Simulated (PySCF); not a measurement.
# C2H8Ge2S: magnetic properties

Aim: compute the magnetic properties of C2H8Ge2S (`C[C](=S)[GeH2][GeH3]`).

Programs: PySCF 2.14.0, with routines of our own; each step states its level. All values are computed. Atoms count from 0.

## Step 1: The starting structure

13 atoms, charge 0, multiplicity 1; geometry from: GFN2-xTB.

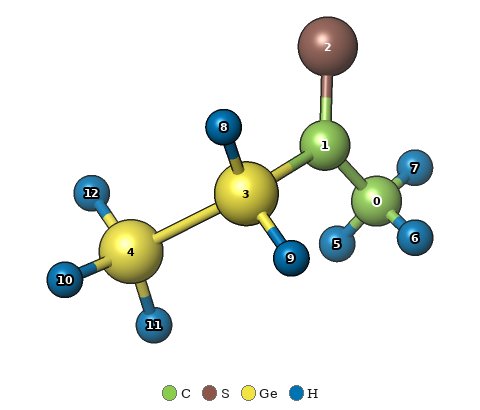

The starting geometry (carbon green, sulfur brown, germanium yellow, hydrogen blue).

## Step 2: Magnetic properties: GIAO PBE/pcSseg-1

The job: settings as JSON, then the geometry in Å.

```
{"job": {"kind": "mag", "xc": "PBE", "basis": "pcSseg-1", "isotopologues": 2}, "charge": 0, "multiplicity": 1}
C     -1.856431    -0.502441    -0.818879
C     -1.189312    -0.617343     0.500586
S     -1.513351    -1.828361     1.529739
Ge     0.202343     0.699651     0.968453
Ge     2.225903     0.299068    -0.231405
H     -1.099549    -0.504264    -1.608090
H     -2.377525     0.455870    -0.877926
H     -2.562901    -1.313237    -0.989626
H      0.374712     0.633732     2.458693
H     -0.343182     2.077623     0.660462
H      3.364958     1.163488     0.209573
H      2.070492     0.552435    -1.702439
H      2.699457    -1.115732    -0.116869
```

Method: GIAO PBE/pcSseg-1 magnetisability, rotational g tensor and spin-rotation constants, non-relativistic, gas phase.

Run with:

```console
$ OMP_NUM_THREADS=1 python excited_run.py task.json out
```

One launch serves the whole session: the jobs run in the order shown.

Log:

```text
coarse grid: 51288 points
cycle   1  E = -4631.6767833248  dE = -9.699e-01  |g| = 1.530e+00  |ddm| = 3.638e+00
cycle   2  E = -4631.4935510606  dE =  1.832e-01  |g| = 1.829e+00  |ddm| = 1.842e+00
cycle   3  E = -4631.8094154946  dE = -3.159e-01  |g| = 2.788e-01  |ddm| = 1.537e+00
cycle   4  E = -4631.8119561036  dE = -2.541e-03  |g| = 2.596e-01  |ddm| = 6.225e-01
cycle   5  E = -4631.8313694449  dE = -1.941e-02  |g| = 6.100e-02  |ddm| = 3.032e-01
cycle   6  E = -4631.8325053061  dE = -1.136e-03  |g| = 9.881e-03  |ddm| = 8.186e-02
cycle   7  E = -4631.8325296638  dE = -2.436e-05  |g| = 3.946e-03  |ddm| = 1.728e-02
cycle   8  E = -4631.8325340385  dE = -4.375e-06  |g| = 7.663e-04  |ddm| = 5.297e-03
final grid: 103216 points
cycle   9  E = -4631.8325133311  dE =  9.473e-08  |g| = 1.178e-03  |ddm| = 2.532e-03
cycle  10  E = -4631.8325121584  dE =  1.173e-06  |g| = 2.459e-03  |ddm| = 2.913e-03
cycle  11  E = -4631.8325134387  dE = -1.280e-06  |g| = 8.298e-04  |ddm| = 2.607e-03
cycle  12  E = -4631.8325136373  dE = -1.986e-07  |g| = 5.654e-05  |ddm| = 9.115e-04
cycle  13  E = -4631.8325136382  dE = -9.040e-10  |g| = 1.318e-05  |ddm| = 8.306e-05
converged SCF energy = -4631.8325136382

Magnetisability tensor (1e-30 J/T^2)
    -1466.46       91.03      -15.07
       91.03    -1249.22     -259.32
      -15.07     -259.32    -1235.92
isotropic -1317.20   principal values   -1545.28  -1434.44   -971.87
isotropic susceptibility -79.324 1e-6 cm^3/mol

Inertial axes            a          b          c
rot. const./GHz      2.7320     0.7386     0.7136
chi total           -78.294    -91.145    -68.531
chi diamagnetic    -553.932  -1597.369  -1621.936
chi paramagnetic    475.638   1506.224   1553.405
quadrupole/D A       -5.232      1.896      3.336
g nuclear            0.5661     0.5136     0.5042
g electronic        -0.6105    -0.5226    -0.5208
g total             -0.0443    -0.0090    -0.0165

Spin-rotation constants (kHz, H = +C I.J)
atom  isotope        aa         bb         cc
  5     1H       -0.038     -0.046     -0.061
  6     1H       -0.327     -0.031     -0.000
  7     1H       -0.024     -0.043     -0.070
  8     1H       -0.245     -0.034     -0.009
  9     1H       -0.224     -0.026     -0.010
 10     1H       -0.025     -0.045     -0.067
 11     1H       -0.223     -0.051     -0.009
 12     1H       -0.249     -0.025     -0.030
  0    13C*       0.629      0.141      0.131
  1    13C*       1.612      0.289      0.569
  2    33S*       2.636      0.310      0.920
  3   73Ge*      -0.723     -0.203     -0.196
  4   73Ge*      -0.647     -0.178     -0.176
* in the singly substituted isotopologue

Isotopologues: g along a, b, c
2H    at 5,6,7,8,9,10,1    -0.0373    -0.0089    -0.0152
13C   at 0                 -0.0434    -0.0090    -0.0164
```

It took 41 s on 1 thread of Arm Neoverse V1, shared host; peak memory 0.69 GiB.

Key values:

| quantity | value |
| --- | --- |
| magnetisability | -1317·10⁻³⁰ J/T² |
| molar susceptibility | -79.3·10⁻⁶ cm³/mol |
| rotational g (a, b, c) | -0.0443, -0.0090, -0.0165 |

## Step 3: Magnetic properties: GIAO B97-2/6-31G

The job, as its differences from that of step 2:

```diff
@@ -1,2 +1,2 @@
-{"job": {"kind": "mag", "xc": "PBE", "basis": "pcSseg-1", "isotopologues": 2}, "charge": 0, "multiplicity": 1}
+{"job": {"kind": "mag", "xc": "B97-2", "basis": "6-31G", "scf": {"damp": 0.3}}, "charge": 0, "multiplicity": 1}
 C     -1.856431    -0.502441    -0.818879
```

Method: GIAO B97-2/6-31G magnetisability, rotational g tensor and spin-rotation constants, non-relativistic, gas phase.

Log:

```text
damping 0.30 in the first 6 cycles
final grid: 103216 points
cycle   1  E = -4633.4624904988  dE = -8.112e-01  |g| = 3.380e-01  |ddm| = 3.518e+00
cycle   2  E = -4633.4623143660  dE =  1.761e-04  |g| = 3.433e-01  |ddm| = 9.370e-01
cycle   3  E = -4633.4438322104  dE =  1.848e-02  |g| = 4.115e-01  |ddm| = 9.861e-01
cycle   4  E = -4633.3964865445  dE =  4.735e-02  |g| = 5.851e-01  |ddm| = 1.275e+00
cycle   5  E = -4633.3499079527  dE =  4.658e-02  |g| = 6.712e-01  |ddm| = 1.621e+00
cycle   6  E = -4632.7083524311  dE =  6.416e-01  |g| = 1.608e+00  |ddm| = 3.167e+00
cycle   7  E = -4631.7537341241  dE =  9.546e-01  |g| = 2.039e+00  |ddm| = 5.423e+00
cycle   8  E = -4633.4897369277  dE = -1.736e+00  |g| = 1.572e-01  |ddm| = 3.971e+00
cycle   9  E = -4633.4942777959  dE = -4.541e-03  |g| = 1.130e-01  |ddm| = 4.289e-01
cycle  10  E = -4633.4985864440  dE = -4.309e-03  |g| = 1.032e-02  |ddm| = 1.865e-01
cycle  11  E = -4633.4986127017  dE = -2.626e-05  |g| = 3.698e-03  |ddm| = 2.376e-02
cycle  12  E = -4633.4986155995  dE = -2.898e-06  |g| = 1.404e-03  |ddm| = 6.118e-03
cycle  13  E = -4633.4986158259  dE = -2.264e-07  |g| = 5.379e-04  |ddm| = 1.035e-03
cycle  14  E = -4633.4986158965  dE = -7.062e-08  |g| = 2.027e-04  |ddm| = 5.203e-04
cycle  15  E = -4633.4986159086  dE = -1.215e-08  |g| = 2.568e-05  |ddm| = 2.895e-04
cycle  16  E = -4633.4986159087  dE = -1.028e-10  |g| = 6.666e-06  |ddm| = 3.498e-05
converged SCF energy = -4633.4986159087

Magnetisability tensor (1e-30 J/T^2)
    -1509.62       92.18       -5.81
       92.18    -1306.94     -256.74
       -5.81     -256.74    -1271.65
isotropic -1362.74   principal values   -1597.18  -1468.50  -1022.54
isotropic susceptibility -82.066 1e-6 cm^3/mol

Inertial axes            a          b          c
rot. const./GHz      2.7320     0.7386     0.7136
chi total           -81.234    -94.029    -70.935
chi diamagnetic    -552.391  -1597.277  -1621.620
chi paramagnetic    471.157   1503.248   1550.685
quadrupole/D A       -6.745      2.842      3.902
g nuclear            0.5661     0.5136     0.5042
g electronic        -0.6047    -0.5216    -0.5198
g total             -0.0386    -0.0080    -0.0156

Spin-rotation constants (kHz, H = +C I.J)
atom  isotope        aa         bb         cc
  5     1H       -0.061     -0.051     -0.066
  6     1H       -0.335     -0.038     -0.007
  7     1H       -0.045     -0.048     -0.073
  8     1H       -0.267     -0.040     -0.015
  9     1H       -0.252     -0.035     -0.016
 10     1H       -0.051     -0.053     -0.074
 11     1H       -0.255     -0.058     -0.014
 12     1H       -0.281     -0.031     -0.036
  0    13C*       0.527      0.116      0.108
  1    13C*       1.475      0.259      0.540
  2    33S*       2.354      0.274      0.843
  3   73Ge*      -0.535     -0.152     -0.142
  4   73Ge*      -0.472     -0.127     -0.125
* in the singly substituted isotopologue
```

Run time: 19 s. Hardware: 1 thread of Arm Neoverse V1, shared host; peak memory 0.73 GiB.

In short:

| quantity | value |
| --- | --- |
| magnetisability | -1363·10⁻³⁰ J/T² |
| molar susceptibility | -82.1·10⁻⁶ cm³/mol |
| rotational g (a, b, c) | -0.0386, -0.0080, -0.0156 |

## Step 4: Magnetic properties: common gauge origin HCTH407/cc-pVDZ

The job, as its differences from that of step 3:

```diff
@@ -1,2 +1,2 @@
-{"job": {"kind": "mag", "xc": "B97-2", "basis": "6-31G", "scf": {"damp": 0.3}}, "charge": 0, "multiplicity": 1}
+{"job": {"kind": "mag", "xc": "HCTH407", "basis": "cc-pVDZ", "gauge": [0, 0, 0], "scf": {"damp": 0.1}}, "charge": 0, "multiplicity": 1}
 C     -1.856431    -0.502441    -0.818879
```

With the program's defaults for keys left out, this is: common gauge origin HCTH407/cc-pVDZ magnetisability, rotational g tensor and spin-rotation constants, non-relativistic, gas phase.

Log:

```text
damping 0.10 in the first 6 cycles
final grid: 103216 points
cycle   1  E = -4635.3906811723  dE = -8.144e-01  |g| = 3.833e-01  |ddm| = 7.040e+00
cycle   2  E = -4635.3686672439  dE =  2.201e-02  |g| = 4.562e-01  |ddm| = 2.021e+00
cycle   3  E = -4635.2745812484  dE =  9.409e-02  |g| = 6.880e-01  |ddm| = 2.582e+00
cycle   4  E = -4634.2789134277  dE =  9.957e-01  |g| = 1.786e+00  |ddm| = 5.005e+00
cycle   5  E = -4632.2813396986  dE =  1.998e+00  |g| = 2.941e+00  |ddm| = 1.061e+01
cycle   6  E = -4623.3989311548  dE =  8.882e+00  |g| = 4.627e+00  |ddm| = 1.844e+01
cycle   7  E = -4480.8379902590  dE =  1.426e+02  |g| = 1.133e+01  |ddm| = 1.111e+02
cycle   8  E = -4628.5532278866  dE = -1.477e+02  |g| = 3.613e+00  |ddm| = 1.083e+02
cycle   9  E = -4631.0934159584  dE = -2.540e+00  |g| = 3.333e+00  |ddm| = 1.695e+01
cycle  10  E = -4634.0283382739  dE = -2.935e+00  |g| = 1.733e+00  |ddm| = 9.412e+00
cycle  11  E = -4635.3600769224  dE = -1.332e+00  |g| = 4.714e-01  |ddm| = 6.053e+00
cycle  12  E = -4635.3232784262  dE =  3.680e-02  |g| = 5.215e-01  |ddm| = 2.686e+00
cycle  13  E = -4635.4305706008  dE = -1.073e-01  |g| = 1.260e-01  |ddm| = 1.258e+00
cycle  14  E = -4635.4365031849  dE = -5.933e-03  |g| = 5.248e-02  |ddm| = 3.086e-01
cycle  15  E = -4635.4372850157  dE = -7.818e-04  |g| = 1.567e-02  |ddm| = 1.332e-01
cycle  16  E = -4635.4373680742  dE = -8.306e-05  |g| = 5.744e-03  |ddm| = 5.068e-02
cycle  17  E = -4635.4373776646  dE = -9.590e-06  |g| = 2.090e-03  |ddm| = 1.486e-02
cycle  18  E = -4635.4373790605  dE = -1.396e-06  |g| = 2.950e-04  |ddm| = 4.586e-03
cycle  19  E = -4635.4373790952  dE = -3.471e-08  |g| = 6.663e-05  |ddm| = 8.646e-04
cycle  20  E = -4635.4373790965  dE = -1.209e-09  |g| = 2.584e-05  |ddm| = 1.785e-04
cycle  21  E = -4635.4373790967  dE = -2.510e-10  |g| = 3.381e-06  |ddm| = 6.980e-05
converged SCF energy = -4635.4373790967

Magnetisability tensor (1e-30 J/T^2)
    -8061.77     3919.06    -3954.75
     3919.06   -14378.92    -1263.58
    -3954.75    -1263.58   -15657.02
isotropic -12699.24   principal values  -17433.45 -16017.56  -4646.70
isotropic susceptibility -764.766 1e-6 cm^3/mol

Inertial axes            a          b          c
rot. const./GHz      2.7320     0.7386     0.7136
chi total          -286.107   -971.661  -1036.530
chi diamagnetic    -551.291  -1594.734  -1619.368
chi paramagnetic    265.184    623.073    582.838
quadrupole/D A       -5.275      1.861      3.414
g nuclear            0.5661     0.5136     0.5042
g electronic        -0.3403    -0.2162    -0.1954
g total              0.2258     0.2974     0.3088

Spin-rotation constants (kHz, H = +C I.J)
atom  isotope        aa         bb         cc
  5     1H       -0.194     -0.473     -0.506
  6     1H       -0.434     -0.091     -0.233
  7     1H       -0.197     -0.045      0.022
  8     1H        0.680     -0.427     -0.043
  9     1H        1.126     -0.271      0.032
 10     1H       -0.731      1.052      0.772
 11     1H       -0.246      0.100      0.292
 12     1H        0.535     -0.210     -0.130
  0    13C*       0.374      0.046      0.034
  1    13C*       0.955      0.029      0.288
  2    33S*       2.328      0.307      0.819
  3   73Ge*      -0.574     -0.146     -0.137
  4   73Ge*      -0.518     -0.142     -0.134
* in the singly substituted isotopologue
```

Wall time 37 s (1 thread of Arm Neoverse V1, shared host); peak memory 0.54 GiB.

It converged, yet the result is unsound: a common gauge origin replaces GIAOs, so the magnetic properties depend on where the origin lies.

## Step 5: The levels compared

| level | ξ (10⁻³⁰ J/T²) | g(a) | g(b) | gap (eV) | functions | time |
| --- | --- | --- | --- | --- | --- | --- |
| GIAO PBE/pcSseg-1 | -1317 | -0.0443 | -0.0090 | 1.86 | 180 | 41 s |
| GIAO B97-2/6-31G | -1363 | -0.0386 | -0.0080 | 3.70 | 101 | 19 s |

## Step 6: Summary of results

```
                                          quantity                               value
       magnetisability (step 2, GIAO PBE/pcSseg-1)                    -1317·10⁻³⁰ J/T²
  molar susceptibility (step 2, GIAO PBE/pcSseg-1)                  -79.3·10⁻⁶ cm³/mol
rotational g (a, b, c) (step 2, GIAO PBE/pcSseg-1)           -0.0443, -0.0090, -0.0165
                   magnetisability over the levels           -1363 to -1317·10⁻³⁰ J/T²
                                              runs  0 failed, 1 ended on unsound input
```

Steps that list no spin-orbit terms leave them out, which matters at and beside the heavy atoms. The magnetisability spreads by 3.4 % over 2 levels, from GIAO B97-2/6-31G (19 s) to GIAO PBE/pcSseg-1 (41 s); the runs took 19 s to 41 s. Two levels can agree by chance, so this spread shows no convergence. Vibrational averaging and real surroundings are missing from these values.
